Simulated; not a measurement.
# Density of states of amorphous GeSe₃

Amorphous GeSe₃. The cell has 120 atoms. It was melted and quenched with a machine-learned potential, then relaxed with the functional used here. Calculated with the LDA functional (a plane-wave cutoff of 420 eV and the Γ point alone). The curves show what each element contributes.

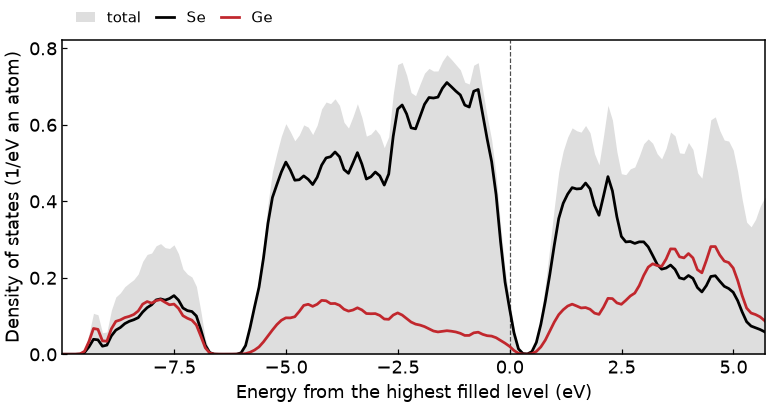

The gap between the highest filled and the lowest empty level is 0.7 eV. Only the Γ point was run; other k-points may narrow this a little. The uppermost 1.5 eV of filled states are mostly Se p (about 90 %). In the first eV above the gap, Se p has the largest share (about 70 %). Above the gap the curves fall short of the total, since atomic orbitals describe the empty states only in part. LDA as a rule gives too small a gap. Another cell of the same composition would give somewhat different levels, above all at the edges of the gap, where single levels can stand apart from the rest.

The run (SCF and DOS, LDA, GeSe3, 120 atoms, k-mesh 1×1×1, cutoff 420 eV) took 2.7 min on 8 threads of Arm Neoverse V1, shared host.
